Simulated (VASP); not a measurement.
# A VASP study of Cs2LiP (revPBE + D3(BJ)): structure first, properties next, part 3 of 4

What structure does Cs2LiP take at this level, and what are its properties? The cell is generated by rule, not measured, and may not be a known phase. The atoms of the start are displaced at random from the sites of a Cmmm cell.

VASP 6.6.1, plane waves and PAW; the level of theory is named at each step.

So far, gap on the k-mesh (eV): step 4 (second relaxation) 0.856; step 5 (density, ELF and potential (revPBE + D3(BJ))) 0.856.

### 6. Bands along the symmetry lines (revPBE + D3(BJ))

Level of this step: revPBE with D3(BJ); plane waves and PAW (Cs_sv, Li_sv, P); invented cell (VASP).

Levels along the symmetry lines show where the bands peak and cross; KPOINTS_OPT computes them in the converged potential.

The input, INCAR:

```
SYSTEM = Cs2LiP
PREC = Accurate
ENCUT = 650
EDIFF = 1E-06
NELM = 100
ISMEAR = 0
SIGMA = 0.05
LREAL = .FALSE.
ALGO = Normal
GGA = RE
IVDW = 12
NBANDS = 27
LORBIT = 11
LWAVE = .FALSE.
LCHARG = .FALSE.
KPAR = 2
```

The input, POSCAR:

```
Cs2LiP
1.0
    4.1044531854     -4.3064394911      1.2268414110
    3.3664888358      3.2037219930      0.0582207037
    1.2816001304     -1.4214227380      5.7819633365
Cs Li P
2 1 1
Direct
    0.0847142068      0.1322068170      0.0841663233
    0.4177081829      0.6139060970      0.4175290673
    0.7515536250      0.8772127099      0.7506768217
    0.7507589851      0.3769113760      0.7509927879
```

The input, KPOINTS:

```
Automatic mesh
0
Gamma
4 4 4
0 0 0
```

The input, KPOINTS_OPT:

```
Line mode
16
Line-mode
Reciprocal
  0.00000000   0.50000000   0.00000000 X
  0.00000000   0.00000000   0.00000000 GAMMA

  0.00000000   0.00000000   0.00000000 GAMMA
  0.00000000   0.00000000   0.50000000 Y

  0.00000000   0.50000000   0.50000000 L
  0.00000000   0.00000000   0.00000000 GAMMA

  0.00000000   0.00000000   0.00000000 GAMMA
  0.50000000   0.00000000   0.00000000 Z

  0.50000000   0.50000000   0.00000000 N
  0.00000000   0.00000000   0.00000000 GAMMA

  0.00000000   0.00000000   0.00000000 GAMMA
  0.50000000   0.00000000   0.50000000 M

  0.50000000   0.50000000   0.50000000 R
  0.00000000   0.00000000   0.00000000 GAMMA
```

PAW data sets: Cs_sv, Li_sv and P (PBE family, release 64).

On the command line:

```
$ mpirun -np 2 vasp_std
```

Output:

```text
[... set-up lines as in an earlier step ...]
 entering main loop
       N       E                     dE             d eps       ncg     rms          rms(c)
DAV:   1     0.169139405963E+03    0.16914E+03   -0.11326E+04  1944   0.970E+02
DAV:   2     0.691873215829E+01   -0.16222E+03   -0.15358E+03  2402   0.180E+02
DAV:   3    -0.113148986223E+02   -0.18234E+02   -0.18140E+02  3077   0.568E+01
DAV:   4    -0.122158130006E+02   -0.90091E+00   -0.89444E+00  3053   0.994E+00
DAV:   5    -0.122629113001E+02   -0.47098E-01   -0.47096E-01  2722   0.161E+00    0.510E+00
DAV:   6    -0.982573397658E+01    0.24372E+01   -0.41958E+00  2383   0.513E+00    0.264E+00
DAV:   7    -0.962568064510E+01    0.20005E+00   -0.12964E+00  2624   0.317E+00    0.165E+00
DAV:   8    -0.962753655080E+01   -0.18559E-02   -0.34843E-01  2453   0.155E+00    0.607E-01
DAV:   9    -0.960080532105E+01    0.26731E-01   -0.16639E-01  2744   0.117E+00    0.491E-01
DAV:  10    -0.959947140975E+01    0.13339E-02   -0.18584E-02  2427   0.474E-01    0.161E-01
DAV:  11    -0.960113280236E+01   -0.16614E-02   -0.49553E-03  2286   0.248E-01    0.908E-02
DAV:  12    -0.960071328215E+01    0.41952E-03   -0.30490E-03  2528   0.170E-01    0.765E-02
DAV:  13    -0.960068572850E+01    0.27554E-04   -0.51711E-04  2303   0.734E-02    0.112E-02
DAV:  14    -0.960068897766E+01   -0.32492E-05   -0.40049E-05  2429   0.225E-02    0.734E-03
DAV:  15    -0.960068917883E+01   -0.20117E-06   -0.67928E-06  2319   0.891E-03
   1 F= -.11034526E+02 E0= -.11034526E+02  d E =-.907830E-28
 Start KPOINTS_OPT (optional k-point list driver)
k-point batch [1-36\112]
       N       E                     dE             ncg
DAV:   1    -0.290413808120E+04   -0.15061E+05     1944
DAV:   2    -0.871197445155E+04   -0.58078E+04     2372
DAV:   3    -0.935549867804E+04   -0.64352E+03     2900
DAV:   4    -0.940253577418E+04   -0.47037E+02     3248
DAV:   5    -0.940432651531E+04   -0.17907E+01     2554
DAV:   6    -0.940435232375E+04   -0.25808E-01     2712
DAV:   7    -0.940435301789E+04   -0.69414E-03     2581
DAV:   8    -0.940435303024E+04   -0.12353E-04     2637
DAV:   9    -0.940435303056E+04   -0.31519E-06     1716
[...]
k-point batch [109-112\112]
       N       E                     dE             ncg
DAV:   1     0.113330452578E+05   -0.51146E+03      216
DAV:   2     0.106911243577E+05   -0.64192E+03      268
DAV:   3     0.106202598698E+05   -0.70864E+02      320
DAV:   4     0.106147491423E+05   -0.55107E+01      376
DAV:   5     0.106146039321E+05   -0.14521E+00      263
DAV:   6     0.106146003805E+05   -0.35515E-02      288
DAV:   7     0.106146003373E+05   -0.43263E-04      257
DAV:   8     0.106146003360E+05   -0.12561E-05      280
DAV:   9     0.106146003360E+05   -0.15652E-07      191
```

Run time: 2.4 min. Hardware: 2 MPI ranks of Intel Xeon 6975P-C (Granite Rapids), shared host; peak memory 1.1 GiB.

OUTCAR, selected parts (step 6):

```text
   k-points           NKPTS =     36   k-points in BZ     NKDIM =     36   number of bands    NBANDS=     27

   NELECT =      26.0000    total number of electrons

 E-fermi :   2.3490

 k-point     1 :       0.0000    0.0000    0.0000
  band No.  band energies     occupation
    ...
      9      -7.1027      2.00000
     10      -5.8308      2.00000
     11       1.1330      2.00000
     12       1.3485      2.00000
     13       1.3548      2.00000
     14       2.8255      0.00000
     15       4.2366      0.00000
     16       6.0727      0.00000
     17       6.0827      0.00000
     18       6.2885      0.00000
    ...

 Edisp (eV)   -1.43384

  Total      -0.00795     0.00644    -0.02900    -0.02081    -0.01277    -0.00308
  in kB      -0.08550     0.06924    -0.31188    -0.22385    -0.13737    -0.03315
  external pressure =       -0.11 kB  Pullay stress =        0.00 kB

 POSITION                                       TOTAL-FORCE (eV/Angst)
 -----------------------------------------------------------------------------------
      0.90065     -0.06090      0.59827        -0.002475     -0.001720      0.001680
      4.31628     -0.42554      2.96234         0.006928      0.006894     -0.001991
      6.99991     -1.49320      5.31349        -0.009256     -0.004536      0.000672
      5.31280     -3.09306      5.28522         0.004803     -0.000638     -0.000362
 -----------------------------------------------------------------------------------
    total drift:                                0.000130     -0.000195      0.000120

  FREE ENERGIE OF THE ION-ELECTRON SYSTEM (eV)
  ---------------------------------------------------
  free  energy   TOTEN  =       -11.0345255953 eV

  energy  without entropy=      -11.0345255953  energy(sigma->0) =      -11.03452560

[... 8 parts as in an earlier step ...]

[... 8 further parts left out ...]
```

Within 0.02 Å the cell has space group Cm; at a tight tolerance a small distortion makes it P1.

Numbers from this step:

| Quantity | Value |
| --- | --- |
| bands | 27 |
| Fermi energy | 2.349 eV |
| pressure | -0.01094 GPa |
| least gap on mesh and path | 0.8555 eV |
| least direct gap on mesh and path | 1.471 eV |

The electronic bands at the labelled points (eV, zero at the valence-band top; v1 is the highest filled band, c1 the lowest empty one):

| point | v4 | v3 | v2 | v1 | c1 | c2 | c3 | c4 |
| --- | --- | --- | --- | --- | --- | --- | --- | --- |
| X | -7.73 | -1.28 | -0.41 | -0.40 | 1.62 | 1.63 | 3.75 | 3.90 |
| Γ | -7.80 | -0.84 | -0.62 | -0.61 | 0.86 | 2.27 | 4.10 | 4.11 |
| Y | -7.48 | -0.97 | -0.57 | -0.27 | 1.61 | 2.52 | 2.87 | 3.55 |
| jump to L | -7.56 | -1.19 | -0.16 | 0.00 | 1.85 | 2.43 | 3.48 | 3.62 |
| Γ | -7.80 | -0.84 | -0.62 | -0.61 | 0.86 | 2.27 | 4.10 | 4.11 |
| Z | -7.48 | -0.96 | -0.57 | -0.27 | 1.61 | 2.51 | 2.88 | 3.54 |
| jump to N | -7.56 | -1.19 | -0.15 | 0.00 | 1.85 | 2.42 | 3.48 | 3.63 |
| Γ | -7.80 | -0.84 | -0.62 | -0.61 | 0.86 | 2.27 | 4.10 | 4.11 |
| M | -7.48 | -0.96 | -0.57 | -0.27 | 1.61 | 2.50 | 2.88 | 3.54 |
| jump to R | -7.55 | -1.19 | -0.15 | 0.00 | 1.84 | 2.43 | 3.49 | 3.64 |
| Γ | -7.80 | -0.84 | -0.62 | -0.61 | 0.86 | 2.27 | 4.10 | 4.11 |

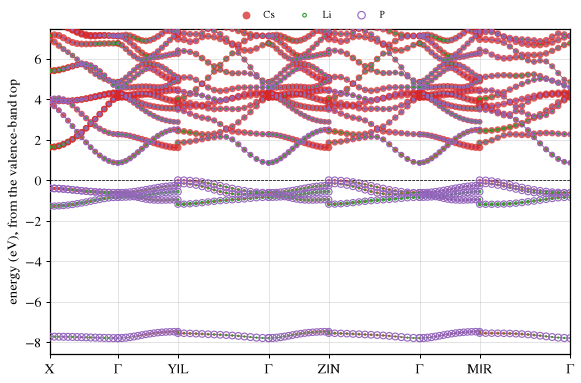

Electronic bands along the path; dots are coloured as in the legend, and their area grows with the weight.

The path finds the gap of the mesh within 0.02 eV, so the mesh comes close to both band edges.

### 7. Density of states (revPBE + D3(BJ))

Here the states are counted by energy and projected on the atoms. The mesh is finer than in the run before.

INCAR, as its differences from that of step 6:

```diff
@@ -5,3 +5,3 @@
 NELM = 100
-ISMEAR = 0
+ISMEAR = -5
 SIGMA = 0.05
@@ -16 +16,2 @@
 KPAR = 2
+NEDOS = 2001
```

POSCAR is that of step 6.

The input, KPOINTS:

```
Automatic mesh
0
Gamma
6 6 6
0 0 0
```

On the command line:

```
$ mpirun -np 2 vasp_std
```

Output:

```text
[... set-up lines as in an earlier step ...]
 entering main loop
       N       E                     dE             d eps       ncg     rms          rms(c)
DAV:   1     0.169384950235E+03    0.16938E+03   -0.11260E+04  6048   0.967E+02
DAV:   2     0.694121973125E+01   -0.16244E+03   -0.15391E+03  7493   0.180E+02
DAV:   3    -0.113156906751E+02   -0.18257E+02   -0.18161E+02  9640   0.569E+01
DAV:   4    -0.122155344247E+02   -0.89984E+00   -0.89377E+00  9396   0.101E+01
DAV:   5    -0.122630275045E+02   -0.47493E-01   -0.47490E-01  8552   0.162E+00    0.510E+00
DAV:   6    -0.982651347582E+01    0.24365E+01   -0.42159E+00  7344   0.514E+00    0.266E+00
DAV:   7    -0.962773649213E+01    0.19878E+00   -0.13218E+00  8085   0.318E+00    0.165E+00
DAV:   8    -0.962914284377E+01   -0.14064E-02   -0.35380E-01  7619   0.155E+00    0.604E-01
DAV:   9    -0.960257724488E+01    0.26566E-01   -0.18040E-01  8214   0.119E+00    0.508E-01
DAV:  10    -0.960116982124E+01    0.14074E-02   -0.18154E-02  7492   0.462E-01    0.163E-01
DAV:  11    -0.960295954757E+01   -0.17897E-02   -0.74720E-03  7291   0.262E-01    0.102E-01
DAV:  12    -0.960237325128E+01    0.58630E-03   -0.41755E-03  7779   0.193E-01    0.805E-02
DAV:  13    -0.960236141400E+01    0.11837E-04   -0.49423E-04  7126   0.703E-02    0.124E-02
DAV:  14    -0.960236619229E+01   -0.47783E-05   -0.45039E-05  7544   0.223E-02    0.823E-03
DAV:  15    -0.960236536091E+01    0.83138E-06   -0.11603E-05  6996   0.105E-02    0.573E-03
DAV:  16    -0.960236531274E+01    0.48167E-07   -0.10693E-06  6093   0.449E-03
   1 F= -.11036202E+02 E0= -.11036202E+02  d E =0.000000E+00
```

The job ended after 2.9 min (2 MPI ranks; peak memory 1.4 GiB).

From OUTCAR (step 7):

```text
   k-points           NKPTS =    112   k-points in BZ     NKDIM =    112   number of bands    NBANDS=     27

   NELECT =      26.0000    total number of electrons

 E-fermi :   1.9722

 k-point     1 :       0.0000    0.0000    0.0000
  band No.  band energies     occupation
    ...
      9      -7.1026      2.00000
     10      -5.8331      2.00000
     11       1.1318      2.00000
     12       1.3471      2.00000
     13       1.3534      2.00000
     14       2.8252      0.00000
     15       4.2367      0.00000
     16       6.0726      0.00000
     17       6.0826      0.00000
     18       6.2884      0.00000
    ...

 Edisp (eV)   -1.43384

  Total      -0.00808     0.00643    -0.02718    -0.02278    -0.01277    -0.00308
  in kB      -0.08689     0.06915    -0.29233    -0.24499    -0.13735    -0.03316
  external pressure =       -0.10 kB  Pullay stress =        0.00 kB

 POSITION                                       TOTAL-FORCE (eV/Angst)
 -----------------------------------------------------------------------------------
      0.90065     -0.06090      0.59827        -0.002331     -0.001577      0.001684
      4.31628     -0.42554      2.96234         0.006778      0.006750     -0.001993
      6.99991     -1.49320      5.31349        -0.009243     -0.004535      0.000675
      5.31280     -3.09306      5.28522         0.004796     -0.000638     -0.000365
 -----------------------------------------------------------------------------------
    total drift:                                0.000116     -0.000197      0.000117

  FREE ENERGIE OF THE ION-ELECTRON SYSTEM (eV)
  ---------------------------------------------------
  free  energy   TOTEN  =       -11.0362017292 eV

  energy  without entropy=      -11.0362017292  energy(sigma->0) =      -11.03620173

[... 6 parts as in an earlier step ...]

[... 10 further parts left out ...]
```

Numbers from this step:

- SCF cycles: 16
- irreducible k-points: 112
- free energy (TOTEN): -11.04 eV
- Fermi energy: 1.972 eV
- pressure: -0.01034 GPa
- gap on the k-mesh: 0.8574 eV
- least direct gap on the k-mesh: 1.472 eV

The density of states has structure finer than the step of the table below, so its rows give means over 1 eV, whole bins alone (the curve runs from -12.0 to 4.53 eV). Peaks (eV: height): total -9.8: 14.9, -9.5: 13.9, -9.3: 15.9, -9.1: 23.4; P p -0.9: 1.40, -0.6: 1.42, -0.3: 2.58; Cs d 3.0: 0.735, 3.6: 1.23, 3.8: 1.82, 4.1: 1.72; Cs p -9.8: 10.3, -9.5: 10.5, -9.3: 12.3, -9.1: 18.6; P s -7.5: 4.45.

States under -12.0 eV and over 4.5 eV are left out. Density of states against energy, zero at the valence-band top; means over each step; values in states/eV/cell:

| energy (eV) | total | P p | Cs d | Cs p | P s |
| --- | --- | --- | --- | --- | --- |
| -11 | 0 | 0 | 0 | 0 | 0 |
| -10 | 4.71 | 0.00211 | 8.3e-4 | 3.38 | 0.0556 |
| -9 | 7.30 | 0.00257 | 0.00136 | 5.70 | 0.0291 |
| -8 | 1.59 | 4.0e-5 | 0.00199 | 0.161 | 0.745 |
| -7 | 0.416 | 4.4e-6 | 6.4e-4 | 0.0486 | 0.193 |
| -6 | 0 | 0 | 0 | 0 | 0 |
| -5 | 0 | 0 | 0 | 0 | 0 |
| -4 | 0 | 0 | 0 | 0 | 0 |
| -3 | 0 | 0 | 0 | 0 | 0 |
| -2 | 0 | 0 | 0 | 0 | 0 |
| -1 | 3.12 | 0.728 | 0.0391 | 0.0516 | 0.00209 |
| 0 | 2.88 | 0.722 | 0.0624 | 0.0863 | 1.4e-4 |
| 1 | 0.0396 | 0.00134 | 8.4e-4 | 7.9e-4 | 0.00204 |
| 2 | 3.60 | 0.0983 | 0.374 | 0.113 | 0.0233 |
| 3 | 3.29 | 0.126 | 0.495 | 0.0755 | 0.0322 |
| 4 | 5.45 | 0.143 | 1.10 | 0.171 | 0.0259 |

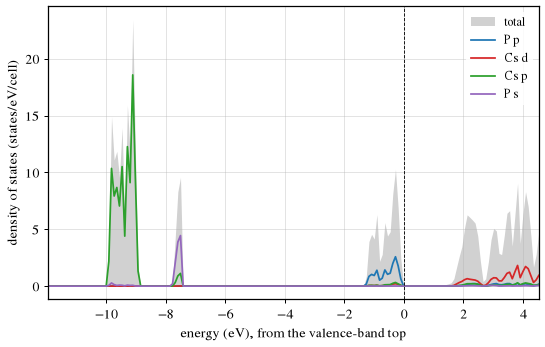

Density of states, plotted against energy.

The gap on this mesh is 0.86 eV.

### 8. Bands along the symmetry lines (r2SCAN)

This step: r2SCAN; plane waves and PAW (Cs_sv, Li_sv, P); invented cell (VASP 6.6.1).

The mesh alone shows little of the dispersion and can miss band extrema, so KPOINTS_OPT adds a path through the symmetry points after the self-consistent cycle. r2SCAN adds the kinetic-energy density, costs more than a GGA and is run with LASPH.

The input, INCAR:

```
SYSTEM = Cs2LiP
PREC = Accurate
ENCUT = 650
EDIFF = 1E-06
NELM = 100
ISMEAR = 0
SIGMA = 0.05
LREAL = .FALSE.
ALGO = Normal
METAGGA = R2SCAN
LASPH = .TRUE.
NBANDS = 27
LORBIT = 11
LWAVE = .FALSE.
LCHARG = .FALSE.
KPAR = 2
```

POSCAR is that of step 7.

The input, KPOINTS:

```
Automatic mesh
0
Gamma
4 4 4
0 0 0
```

KPOINTS_OPT is that of step 6.

On the command line:

```
$ mpirun -np 2 vasp_std
```

Output:

```text
[banner, memory and clock lines left out]
running    2 mpi-ranks, on    1 nodes
 distrk:  each k-point on    1 cores,    2 groups
 distr:  one band on    1 cores,    1 groups

 POSCAR found type information on POSCAR CsLiP
 POSCAR found :  3 types and       4 ions
 [... a notice as in an earlier step ...]

 LDA part: xc-table for (None), standard interpolation
 POSCAR, INCAR and KPOINTS ok, starting setup
 FFT: planning ... GRIDC
 FFT: planning ... GRID_SOFT
 FFT: planning ... GRID
 WAVECAR not read
 entering main loop
       N       E                     dE             d eps       ncg     rms          rms(c)
DAV:   1     0.113510234304E+03    0.11351E+03   -0.11626E+04  1944   0.997E+02
DAV:   2    -0.513653614588E+02   -0.16488E+03   -0.15593E+03  2402   0.185E+02
DAV:   3    -0.700566437654E+02   -0.18691E+02   -0.18590E+02  3082   0.584E+01
DAV:   4    -0.710230765870E+02   -0.96643E+00   -0.95884E+00  3061   0.103E+01
DAV:   5    -0.710724325746E+02   -0.49356E-01   -0.49353E-01  2696   0.168E+00    0.494E+00
DAV:   6    -0.635097624545E+02    0.75627E+01   -0.26983E+00  2595   0.635E+00    0.308E+00
DAV:   7    -0.632744641163E+02    0.23530E+00   -0.24097E+00  2775   0.476E+00    0.175E+00
DAV:   8    -0.633828035690E+02   -0.10834E+00   -0.90027E-01  2375   0.270E+00    0.120E+00
DAV:   9    -0.632805987166E+02    0.10220E+00   -0.19258E-01  2537   0.158E+00    0.534E-01
DAV:  10    -0.632754779192E+02    0.51208E-02   -0.87508E-02  2418   0.745E-01    0.306E-01
DAV:  11    -0.632791679929E+02   -0.36901E-02   -0.35521E-02  2410   0.538E-01    0.217E-01
DAV:  12    -0.632756866149E+02    0.34814E-02   -0.11513E-02  2416   0.328E-01    0.243E-02
DAV:  13    -0.632756975326E+02   -0.10918E-04   -0.74215E-04  2273   0.952E-02    0.444E-02
DAV:  14    -0.632756160628E+02    0.81470E-04   -0.66554E-05  2466   0.331E-02    0.191E-02
DAV:  15    -0.632756497914E+02   -0.33729E-04   -0.82578E-06  2386   0.114E-02    0.354E-03
DAV:  16    -0.632756532232E+02   -0.34318E-05   -0.10247E-06  1855   0.357E-03    0.170E-03
DAV:  17    -0.632756528168E+02    0.40637E-06   -0.81186E-08  1194   0.134E-03
   1 F= -.63275653E+02 E0= -.63275653E+02  d E =-.687187E-17
 Start KPOINTS_OPT (optional k-point list driver)
k-point batch [1-36\112]
       N       E                     dE             ncg
DAV:   1    -0.320190203544E+04   -0.15359E+05     1944
DAV:   2    -0.925281235729E+04   -0.60509E+04     2348
DAV:   3    -0.992568356375E+04   -0.67287E+03     2927
DAV:   4    -0.997074353189E+04   -0.45060E+02     3192
DAV:   5    -0.997264574828E+04   -0.19022E+01     2586
DAV:   6    -0.997267466863E+04   -0.28920E-01     2704
DAV:   7    -0.997267538665E+04   -0.71802E-03     2594
DAV:   8    -0.997267539858E+04   -0.11928E-04     2677
DAV:   9    -0.997267539884E+04   -0.25780E-06     1764
[...]
k-point batch [109-112\112]
       N       E                     dE             ncg
DAV:   1     0.112991460570E+05   -0.54536E+03      216
DAV:   2     0.106307880593E+05   -0.66836E+03      268
DAV:   3     0.105571145347E+05   -0.73674E+02      320
DAV:   4     0.105514251584E+05   -0.56894E+01      376
DAV:   5     0.105512728668E+05   -0.15229E+00      263
DAV:   6     0.105512690572E+05   -0.38096E-02      288
DAV:   7     0.105512690117E+05   -0.45521E-04      281
DAV:   8     0.105512690104E+05   -0.13006E-05      272
DAV:   9     0.105512690104E+05   -0.14315E-07      199
```

The job ended after 12 min (2 MPI ranks; peak memory 0.98 GiB; 23 min of CPU time).

Parts of OUTCAR (step 8):

```text
   NELECT =      26.0000    total number of electrons

 E-fermi :   2.0646

 k-point     1 :       0.0000    0.0000    0.0000
  band No.  band energies     occupation
    ...
      9      -7.6476      2.00000
     10      -6.3609      2.00000
     11       0.8896      2.00000
     12       1.1435      2.00000
     13       1.1501      2.00000
     14       2.8902      0.00000
     15       4.1714      0.00000
     16       6.1296      0.00000
     17       6.1409      0.00000
     18       6.4003      0.00000
    ...

  Total        0.3826126      0.3794232      0.3338318     -0.0076883     -0.0123266      0.0024612
  in kB        4.1151516      4.0808478      3.5904938     -0.0826908     -0.1325771      0.0264714
  external PRESSURE =       3.9288311 kB  Pullay stress =       0.0000000 kB

 POSITION                                       TOTAL-FORCE (eV/Angst)
 -----------------------------------------------------------------------------------
      0.90065     -0.06090      0.59827        -0.000555     -0.005267      0.004158
      4.31628     -0.42554      2.96234         0.017186      0.011243     -0.001746
      6.99991     -1.49320      5.31349        -0.025666     -0.003023     -0.003295
      5.31280     -3.09306      5.28522         0.009035     -0.002954      0.000883
 -----------------------------------------------------------------------------------
    total drift:                               -0.024253     -0.001338     -0.005360

  FREE ENERGIE OF THE ION-ELECTRON SYSTEM (eV)
  ---------------------------------------------------
  free  energy   TOTEN  =       -63.2756528168 eV

  energy  without entropy=      -63.2756528168  energy(sigma->0) =      -63.27565282

[... 8 parts as in an earlier step ...]

[... 9 further parts left out ...]
```

This step gave:

- SCF cycles: 17
- irreducible k-points: 36
- free energy (TOTEN): -63.2757 eV
- Fermi energy: 2.065 eV
- pressure: 0.3929 GPa
- least gap on mesh and path: 1.111 eV
- least direct gap on mesh and path: 1.740 eV

The electronic bands at the labelled points (eV, zero at the valence-band top; v1 is the highest filled band, c1 the lowest empty one):

| point | v4 | v3 | v2 | v1 | c1 | c2 | c3 | c4 |
| --- | --- | --- | --- | --- | --- | --- | --- | --- |
| X | -8.07 | -1.28 | -0.42 | -0.41 | 1.82 | 1.83 | 4.05 | 4.16 |
| Γ | -8.14 | -0.89 | -0.64 | -0.63 | 1.11 | 2.39 | 4.35 | 4.36 |
| Y | -7.80 | -0.96 | -0.60 | -0.27 | 1.73 | 2.68 | 3.22 | 3.86 |
| jump to L | -7.89 | -1.19 | -0.14 | 0.00 | 2.11 | 2.65 | 3.74 | 3.88 |
| Γ | -8.14 | -0.89 | -0.64 | -0.63 | 1.11 | 2.39 | 4.35 | 4.36 |
| Z | -7.80 | -0.95 | -0.60 | -0.27 | 1.73 | 2.67 | 3.23 | 3.86 |
| jump to N | -7.88 | -1.19 | -0.14 | 0.00 | 2.11 | 2.64 | 3.75 | 3.89 |
| Γ | -8.14 | -0.89 | -0.64 | -0.63 | 1.11 | 2.39 | 4.35 | 4.36 |
| M | -7.80 | -0.95 | -0.60 | -0.27 | 1.74 | 2.67 | 3.24 | 3.85 |
| jump to R | -7.88 | -1.19 | -0.14 | 0.00 | 2.10 | 2.65 | 3.76 | 3.91 |
| Γ | -8.14 | -0.89 | -0.64 | -0.63 | 1.11 | 2.39 | 4.35 | 4.36 |

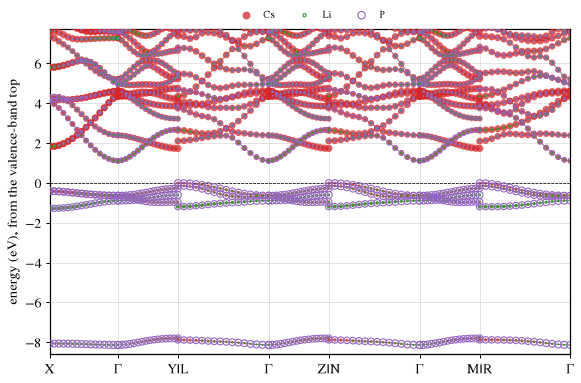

Electronic bands along the path; dots are coloured as in the legend, and their area grows with the weight.

The gap moves by +0.26 eV against revPBE with D3(BJ).

On this path the gap is indirect, 1.11 eV, with the valence top at L and the conduction bottom at Γ. The least direct gap is 1.74 eV.

(Continued in part 4 of 4.)

[Lines on the potential files, build, host, timing and source positions are cut from VASP's logs without a mark.]

[Logs are printed without paths, hosts, clocks, repeated set-up lines and the standing remarks that a program may print on its own settings, such as how far it seeks lower states.]

[Hosts, paths, dates, database ids (printed as entryN), source tags and the programs' standing remarks are cut or masked in the printed files.]

[A measured line is paired with the nearest computed mode of its activity, which favours agreement.]

[In band tables of VASP the shares of atoms and orbitals are scaled to a sum of 1 inside the atoms' spheres.]
